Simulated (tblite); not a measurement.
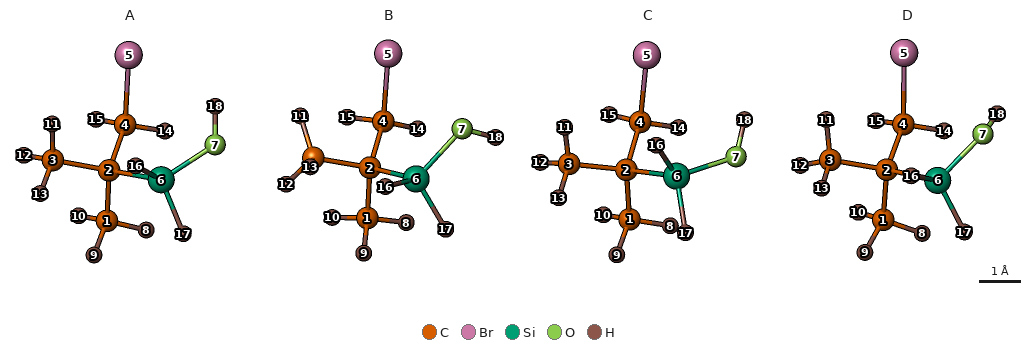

4 geometries from one relaxation of C4H11BrOSi, in shuffled order. The picture is a ball-and-stick view, seen at a tilt.

Level of theory: tblite 0.8.0, GFN2-xTB geometry optimisation, gas phase. 

**Put them in the order of the run, from the start to the converged end.**

B, D, A, C. They are steps 0, 39, 99, 147, at +1.004 eV, +0.187 eV, +0.022 eV relative to the last. Over 147 geometry steps the energy falls by 1.004 eV. The largest move after the best rigid fit is that of H16, 1.07 Å. By element the largest moves are H 1.07 Å, O 0.99 Å, C 0.17 Å, Br 0.14 Å, Si 0.11 Å. Among the contacts that change: Br5–Si6 3.489 → 3.380 Å, C2–Si6 1.840 → 1.930 Å, Si6–O7 1.712 → 1.623 Å, C1–H9 1.129 → 1.087 Å. Bond angles that change, for instance: Si6–O7–H18 110.3° → 121.6°, H16–Si6–H17 105.6° → 114.6°, C2–C4–H15 104.5° → 112.0°. Among other motions, groups turn about Si6–O7 by about 165°, C2–C3 by about 45°, C2–Si6 by about 40°. Cost: 0.95 s on 1 thread of Arm Neoverse V2, with other jobs on the host.
